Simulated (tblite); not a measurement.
# C7H16FNSi: geometry relaxation

C7H16FNSi, computed with GFN2-xTB geometry optimisation, gas phase (tblite 0.8.0).

It belongs to a series of runs on one base structure; here: constitutional isomer.

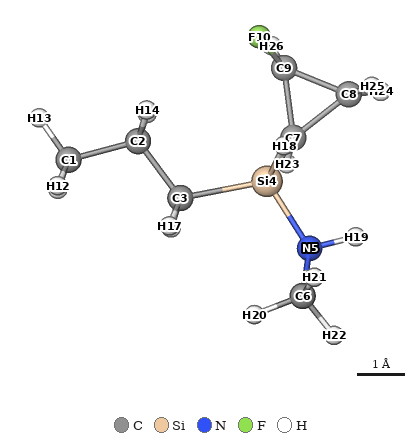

Fig. 1: The input geometry (ball-and-stick view, seen at a tilt; atoms are numbered from 1 in the order of the input).

## Key numbers

| quantity | value |
| --- | --- |
| outcome | converged |
| total energy | −884.8917 eV |
| hardware | 1 CPU thread, shared host |
| wall time | 1.1 s |
| peak memory | 0.19 GiB |

## The input
```
{"job": {"kind": "relax", "xc": "GFN2-xTB", "basis": "xTB"}, "charge": 0, "multiplicity": 1}
C      3.497800    -0.353400     0.471400
C      1.985100    -0.539100     0.635000
C      1.206100     0.501300    -0.138100
Si    -0.667200     0.401700     0.012000
N     -1.426900     1.632100    -0.874800
C     -1.164300     3.054000    -0.715700
C     -1.338300    -1.231700    -0.600900
C     -2.605800    -1.775000     0.005200
C     -1.291100    -2.433300     0.299400
F     -0.811600    -2.296600     1.588500
H      3.774600    -0.441000    -0.581700
H      3.798400     0.631200     0.835100
H      4.031500    -1.108400     1.049700
H      1.747700    -0.486200     1.709500
H      1.719100    -1.544500     0.311900
H      1.453400     0.428000    -1.192000
H      1.511300     1.507400     0.187400
H     -1.078600     0.630900     1.420300
H     -2.431900     1.491000    -0.811700
H     -0.099900     3.292400    -0.887500
H     -1.436200     3.405400     0.294500
H     -1.750100     3.629200    -1.435500
H     -1.161100    -1.394400    -1.640400
H     -3.302800    -2.312800    -0.655400
H     -3.097600    -1.255900     0.822200
H     -1.082500    -3.409600    -0.095100
```

The first line tells a small driver script what to run in tblite; the rest is the geometry in Å.

Launched with:
```bash
OMP_NUM_THREADS=1 python <driver script> task.json out
```

## Log
```
step      E/eV     max force
  0    -884.64751    1.498
  1    -884.72437    0.687
  2    -884.75029    0.515
  3    -884.77787    0.538
  4    -884.79686    0.380
  5    -884.81391    0.275
  6    -884.82403    0.219
  7    -884.83233    0.258
  8    -884.83991    0.254
  9    -884.84747    0.180
 10    -884.85293    0.156
 11    -884.85622    0.123
 12    -884.85878    0.117
 13    -884.86125    0.126
 14    -884.86319    0.105
 15    -884.86431    0.102
 16    -884.86502    0.074
 17    -884.86577    0.070
 18    -884.86668    0.080
 19    -884.86756    0.065
 20    -884.86823    0.064
 21    -884.86876    0.062
 22    -884.86927    0.054
 23    -884.86974    0.052
 24    -884.87011    0.043
 25    -884.87042    0.049
 26    -884.87077    0.055
 27    -884.87123    0.073
 28    -884.87179    0.076
 29    -884.87236    0.057
 30    -884.87293    0.062
 31    -884.87359    0.063
 32    -884.87441    0.097
 33    -884.87534    0.102
 34    -884.87628    0.073
 35    -884.87718    0.066
 36    -884.87810    0.076
 37    -884.87904    0.087
 38    -884.87980    0.061
 39    -884.88030    0.044
 40    -884.88070    0.046
 41    -884.88111    0.068
 42    -884.88157    0.079
 43    -884.88207    0.049
 44    -884.88268    0.043
 45    -884.88293    0.040
 46    -884.88342    0.036
 47    -884.88378    0.035
 48    -884.88418    0.036
 49    -884.88452    0.038
 50    -884.88485    0.036
 51    -884.88518    0.043
 52    -884.88547    0.047
 53    -884.88574    0.047
 54    -884.88598    0.037
 55    -884.88620    0.025
 56    -884.88630    0.022
 57    -884.88648    0.029
 58    -884.88659    0.021
 59    -884.88668    0.020
 60    -884.88676    0.018
 61    -884.88683    0.023
 62    -884.88688    0.018
 63    -884.88692    0.015
 64    -884.88695    0.014
 65    -884.88699    0.022
 66    -884.88704    0.027
 67    -884.88710    0.025
 68    -884.88718    0.020
 69    -884.88728    0.023
 70    -884.88738    0.027
 71    -884.88749    0.031
 72    -884.88760    0.026
 73    -884.88772    0.024
 74    -884.88785    0.024
 75    -884.88796    0.024
 76    -884.88805    0.020
 77    -884.88813    0.019
 78    -884.88821    0.022
 79    -884.88831    0.029
 80    -884.88842    0.025
 81    -884.88852    0.022
 82    -884.88862    0.019
 83    -884.88873    0.026
 84    -884.88886    0.034
 85    -884.88896    0.028
 86    -884.88904    0.021
 87    -884.88909    0.018
 88    -884.88916    0.022
 89    -884.88923    0.022
 90    -884.88929    0.016
 91    -884.88934    0.015
 92    -884.88937    0.013
 93    -884.88941    0.016
 94    -884.88945    0.012
 95    -884.88948    0.014
 96    -884.88951    0.015
 97    -884.88955    0.016
 98    -884.88959    0.016
 99    -884.88964    0.016
100    -884.88968    0.014
101    -884.88974    0.016
102    -884.88981    0.022
103    -884.88990    0.021
104    -884.88999    0.017
105    -884.89006    0.016
106    -884.89013    0.017
107    -884.89022    0.023
108    -884.89032    0.021
109    -884.89042    0.018
110    -884.89051    0.018
111    -884.89059    0.020
112    -884.89068    0.021
113    -884.89075    0.018
114    -884.89081    0.012
115    -884.89085    0.012
116    -884.89088    0.015
117    -884.89093    0.016
118    -884.89097    0.015
119    -884.89101    0.014
120    -884.89106    0.015
121    -884.89111    0.016
122    -884.89116    0.014
123    -884.89122    0.018
124    -884.89128    0.020
125    -884.89136    0.025
126    -884.89146    0.024
127    -884.89152    0.015
128    -884.89156    0.012
129    -884.89158    0.013
130    -884.89161    0.012
131    -884.89165    0.015
132    -884.89169    0.015
133    -884.89171    0.009
```

## Trajectory as extended XYZ (Å, eV, eV/Å), 4 of the 134 frames kept, from step=0 to step=133
```
26
Properties=species:S:1:pos:R:3:forces:R:3 step=0 energy=-884.64751
C     3.4978   -0.3534    0.4714   -0.1560  -0.0010   0.0180
C     1.9851   -0.5391    0.6350    0.3930  -0.1450   0.5610
C     1.2061    0.5013   -0.1381    0.0000   0.4980  -0.0370
Si   -0.6672    0.4017    0.0120    0.3620  -0.1540   1.4450
N    -1.4269    1.6321   -0.8748   -0.7980   0.9110  -0.6630
C    -1.1643    3.0540   -0.7157    0.2720   0.1380   0.1560
C    -1.3383   -1.2317   -0.6009   -0.0880  -0.0510   0.8290
C    -2.6058   -1.7750    0.0052   -0.2820  -0.5480  -0.4020
C    -1.2911   -2.4333    0.2994   -0.4460   0.7390   0.1000
F    -0.8116   -2.2966    1.5885   -0.0370  -0.0930  -0.5950
H     3.7746   -0.4410   -0.5817    0.0340   0.0130   0.1700
H     3.7984    0.6312    0.8351   -0.0180  -0.1060  -0.0900
H     4.0315   -1.1084    1.0497    0.0000   0.0620  -0.1220
H     1.7477   -0.4862    1.7095   -0.0410   0.0710  -0.3110
H     1.7191   -1.5445    0.3119   -0.0850  -0.0210  -0.1140
H     1.4534    0.4280   -1.1920    0.2260   0.0180  -0.2290
H     1.5113    1.5074    0.1874    0.0360  -0.2860  -0.0850
H    -1.0786    0.6309    1.4203    0.1720  -0.2970   0.1050
H    -2.4319    1.4910   -0.8117    0.0720   0.1400  -0.3640
H    -0.0999    3.2924   -0.8875   -0.4650  -0.3610   0.1120
H    -1.4362    3.4054    0.2945    0.1480  -0.0490  -0.2170
H    -1.7501    3.6292   -1.4355    0.0220  -0.1140  -0.0220
H    -1.1611   -1.3944   -1.6404   -0.0730  -0.3660  -0.4660
H    -3.3028   -2.3128   -0.6554    0.3310   0.2600   0.4160
H    -3.0976   -1.2559    0.8222    0.2310   0.0210  -0.2530
H    -1.0825   -3.4096   -0.0951    0.1900  -0.2780   0.0560
26
Properties=species:S:1:pos:R:3:forces:R:3 step=44 energy=-884.88268
C     3.4779   -0.3517    0.4389   -0.0080  -0.0030  -0.0060
C     1.9726   -0.5101    0.6192   -0.0110   0.0040  -0.0060
C     1.1842    0.5748   -0.1106   -0.0100  -0.0040   0.0100
Si   -0.6921    0.4340    0.1737    0.0060   0.0000  -0.0300
N    -1.4808    1.6218   -0.7971    0.0130   0.0090  -0.0040
C    -1.1448    3.0260   -0.7348    0.0040   0.0030   0.0060
C    -1.3415   -1.1938   -0.5299   -0.0070   0.0040  -0.0040
C    -2.6148   -1.7923    0.0138    0.0130  -0.0120   0.0070
C    -1.3019   -2.4375    0.2882   -0.0050   0.0020  -0.0100
F    -0.8117   -2.3782    1.5650   -0.0060   0.0300  -0.0280
H     3.7498   -0.4170   -0.6129   -0.0180   0.0030  -0.0110
H     3.8083    0.6148    0.8153   -0.0010  -0.0110   0.0100
H     4.0090   -1.1331    0.9781    0.0160   0.0130   0.0030
H     1.7313   -0.4765    1.6831    0.0130  -0.0190  -0.0040
H     1.6655   -1.4888    0.2462    0.0060   0.0000   0.0150
H     1.4140    0.5245   -1.1773   -0.0180   0.0170   0.0210
H     1.5295    1.5507    0.2354    0.0190  -0.0180  -0.0020
H    -0.9769    0.5081    1.6181   -0.0040  -0.0120   0.0170
H    -2.4651    1.4886   -0.9804    0.0260   0.0040   0.0010
H    -0.0638    3.1206   -0.6726   -0.0120   0.0020  -0.0040
H    -1.5801    3.5232    0.1391   -0.0130   0.0170  -0.0330
H    -1.4874    3.5381   -1.6362   -0.0020  -0.0280   0.0320
H    -1.1658   -1.3509   -1.5872   -0.0140  -0.0100   0.0090
H    -3.3021   -2.2886   -0.6560    0.0120   0.0000   0.0210
H    -3.0896   -1.2874    0.8412    0.0050  -0.0010  -0.0220
H    -1.0447   -3.3967   -0.1471   -0.0040   0.0090   0.0090
26
Properties=species:S:1:pos:R:3:forces:R:3 step=89 energy=-884.88923
C     3.4673   -0.3697    0.3968   -0.0060  -0.0010   0.0040
C     1.9675   -0.5429    0.6083    0.0010  -0.0060   0.0040
C     1.1735    0.5920   -0.0327    0.0040   0.0010  -0.0020
Si   -0.7094    0.4450    0.1922   -0.0070  -0.0210  -0.0010
N    -1.4468    1.6222   -0.8274    0.0080   0.0030  -0.0020
C    -1.1429    3.0316   -0.7585    0.0020   0.0160   0.0000
C    -1.3527   -1.1830   -0.5194   -0.0070  -0.0030  -0.0010
C    -2.6054   -1.8013    0.0503    0.0030   0.0040  -0.0010
C    -1.2776   -2.4228    0.3013    0.0110   0.0070  -0.0030
F    -0.7605   -2.3415    1.5658   -0.0040   0.0020   0.0010
H     3.7041   -0.3633   -0.6659    0.0010   0.0040   0.0100
H     3.8048    0.5713    0.8276    0.0080  -0.0070  -0.0040
H     4.0207   -1.1801    0.8668   -0.0070   0.0020  -0.0020
H     1.7535   -0.5798    1.6774   -0.0050   0.0000   0.0050
H     1.6498   -1.4956    0.1821    0.0000  -0.0030  -0.0110
H     1.4130    0.6322   -1.0973   -0.0030   0.0020  -0.0120
H     1.5161    1.5364    0.3933    0.0040   0.0040   0.0080
H    -1.0535    0.5294    1.6240    0.0020  -0.0080   0.0000
H    -2.4050    1.4678   -1.1037   -0.0100  -0.0020   0.0060
H    -0.0862    3.1504   -0.5360   -0.0010  -0.0030  -0.0070
H    -1.7150    3.5489    0.0192   -0.0060  -0.0030  -0.0060
H    -1.3536    3.5079   -1.7176    0.0000   0.0050   0.0020
H    -1.1969   -1.3356   -1.5801    0.0010  -0.0050   0.0090
H    -3.2945   -2.3156   -0.6036    0.0050   0.0070   0.0050
H    -3.0761   -1.2996    0.8814    0.0040  -0.0010  -0.0030
H    -1.0153   -3.3817   -0.1308    0.0050   0.0040   0.0030
26
Properties=species:S:1:pos:R:3:forces:R:3 step=133 energy=-884.89171
C     3.4420   -0.4140    0.4031    0.0010   0.0030  -0.0010
C     1.9337   -0.5833    0.5425    0.0040   0.0020   0.0000
C     1.1728    0.6201   -0.0086    0.0020   0.0010  -0.0010
Si   -0.7135    0.4751    0.1892   -0.0030  -0.0030   0.0030
N    -1.4511    1.6334   -0.8517   -0.0020   0.0010   0.0000
C    -1.1648    3.0472   -0.7909    0.0000   0.0050  -0.0020
C    -1.3301   -1.1717   -0.5003    0.0000   0.0010  -0.0020
C    -2.5675   -1.8086    0.0805   -0.0010   0.0010  -0.0010
C    -1.2259   -2.3952    0.3414    0.0060   0.0050  -0.0050
F    -0.7142   -2.2794    1.6055   -0.0020  -0.0050  -0.0020
H     3.7181   -0.3020   -0.6438    0.0020  -0.0010   0.0000
H     3.7774    0.4713    0.9399    0.0010  -0.0010   0.0040
H     3.9659   -1.2782    0.8063   -0.0030   0.0020  -0.0040
H     1.6796   -0.7245    1.5940    0.0020  -0.0030  -0.0010
H     1.6213   -1.4828    0.0092    0.0040   0.0010   0.0020
H     1.4265    0.7471   -1.0630   -0.0010   0.0010  -0.0050
H     1.5259    1.5176    0.5023    0.0000   0.0010   0.0040
H    -1.0722    0.5724    1.6165   -0.0040  -0.0030   0.0050
H    -2.4072    1.4661   -1.1292    0.0020   0.0030  -0.0010
H    -0.1145    3.1806   -0.5474    0.0010  -0.0060  -0.0020
H    -1.7605    3.5645   -0.0311    0.0030  -0.0010  -0.0010
H    -1.3610    3.5120   -1.7588   -0.0010   0.0000   0.0000
H    -1.1706   -1.3393   -1.5579    0.0010  -0.0030   0.0000
H    -3.2454   -2.3476   -0.5646   -0.0030  -0.0010   0.0010
H    -3.0474   -1.3041    0.9043   -0.0050   0.0000   0.0000
H    -0.9383   -3.3540   -0.0744   -0.0040  -0.0010   0.0080
```

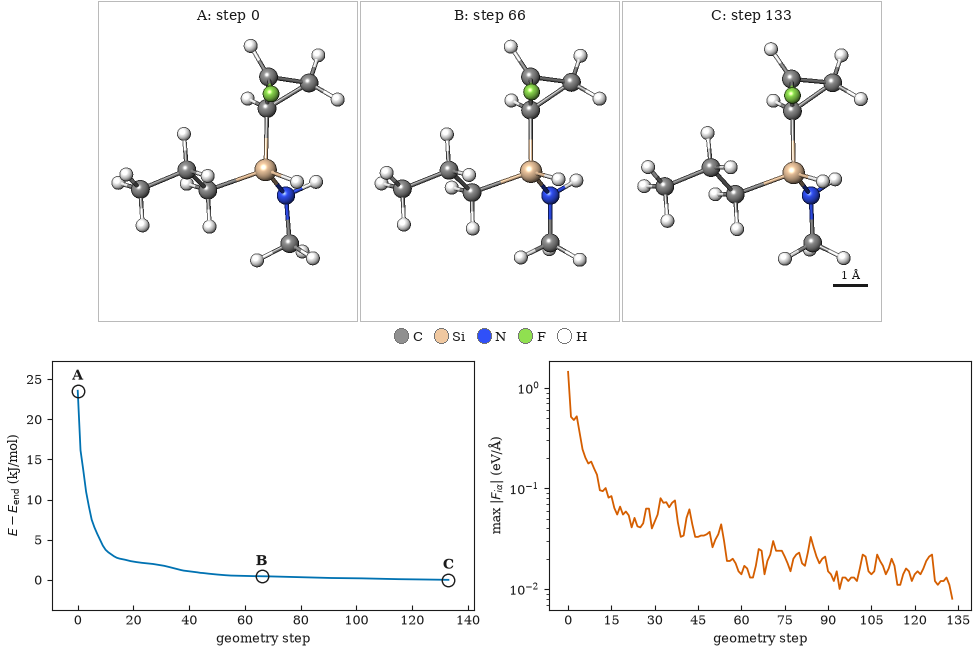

Fig. 2: Frames of the relaxation (ball-and-stick view, seen at a tilt) above the curves, on which the letters mark them (steps are counted from 0).

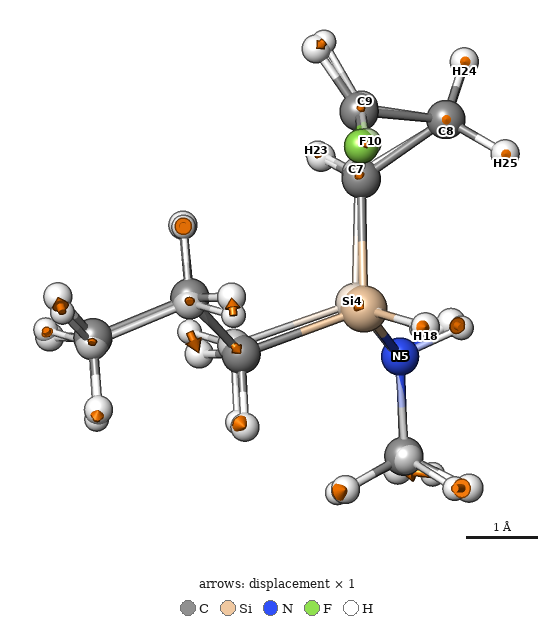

Fig. 3: Start (faint) and end (solid) with the displacements as orange arrows, at true length (ball-and-stick view, seen at a tilt). The two geometries are laid on each other by the best rigid fit. The atom that moves furthest after the best rigid fit is H22 (0.52 Å). Largest moves by element: H 0.52 Å, Si 0.20 Å, C 0.18 Å, F 0.10 Å, N 0.03 Å. Among the contacts that change: Si4–N5 1.696 → 1.723 Å, C8–H24 1.101 → 1.080 Å, C3–Si4 1.882 → 1.902 Å, Si4–C7 1.869 → 1.889 Å. Among the angles that change: N5–Si4–H18 105.1° → 115.9°, Si4–N5–H19 108.0° → 117.4°, N5–Si4–C7 107.6° → 103.1°. After 133 geometry steps the energy has fallen by 23.6 kJ/mol. The largest force component goes from 1.4 to 0.008 eV/Å. (Atoms are counted from 1 in the order of the input.)

Hardware used: one thread of AMD EPYC 9R45. The machine was shared with other jobs.
